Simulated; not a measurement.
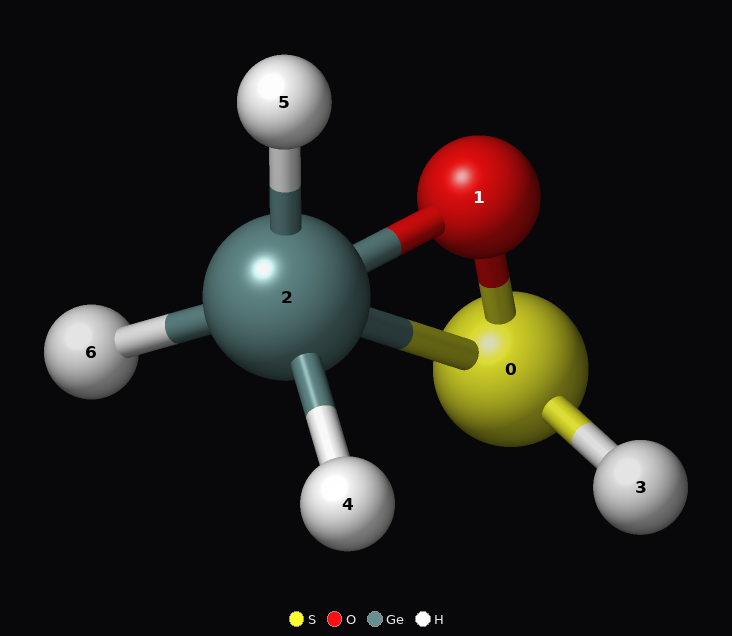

The picture shows the input geometry. Atoms are numbered from 0, in the order of the input.

The calculation was set up as follows.

```yaml
crystal:
  periodic: [false, false, false]
  atoms:
    - {symbol: S, position_ang: [-0.548276, -1.611469, 0.015778]}
    - {symbol: O, position_ang: [-0.656620, -0.382191, 0.862514]}
    - {symbol: Ge, position_ang: [0.458383, 0.584702, 0.149378]}
    - {symbol: H, position_ang: [-1.410540, -1.074979, -0.978168]}
    - {symbol: H, position_ang: [0.085936, 1.122392, -1.362894]}
    - {symbol: H, position_ang: [0.186731, 1.596756, 1.169263]}
    - {symbol: H, position_ang: [1.884387, -0.235211, 0.144128]}
basis:
  gaussian: {orbitals: def2-SVP}
hamiltonian: {xc: pbe, dispersion: d4}
relax: {f_tol: 0.03, max_steps: 250}
```

Command:

```sh
dft run in.yaml --threads 2 --pin off --events-out ev --progress --plain --max-ram 4352MiB
```

Result (its end):

```
mean field -69437.24775058 eV, -2551.7717885767 hartree, gradient 2.6e-5 eV, S^2 0.000000; 1 other end points of the search recorded, 0 dependent functions left out
the calculation of the forces begins
reference -69437.24778197 eV, -2551.7717897305 hartree; 30, 30 occupied and 54, 54 virtual orbitals, 931 factors
Total energy: -69437.37964376 eV, -2551.7766355617 hartree
Atom 0 at    -0.792392    -1.885552    -0.131139 Å, force     0.002003     0.006077    -0.002182 eV/Å
Atom 1 at    -0.709018    -0.454014     0.783529 Å, force    -0.018558    -0.015028     0.003241 eV/Å
Atom 2 at     0.567854     0.722201     0.206029 Å, force     0.015889     0.012958    -0.001189 eV/Å
Atom 3 at    -1.686427    -1.468253    -1.088995 Å, force     0.000296    -0.001160     0.003248 eV/Å
Atom 4 at     0.190839     1.191148    -1.225896 Å, force    -0.000924    -0.002651    -0.000342 eV/Å
Atom 5 at     0.479588     1.874692     1.237164 Å, force    -0.000092    -0.000121    -0.001136 eV/Å
Atom 6 at     1.949557     0.019778     0.219308 Å, force     0.001387    -0.000075    -0.001640 eV/Å
Dipole moment:     0.114506     0.173205    -0.289279 e Å
```

The run behind this (7 atoms in its input) took 11 s of wall time on 2 threads of Arm Neoverse V2. The host was shared, and the program was a development build.
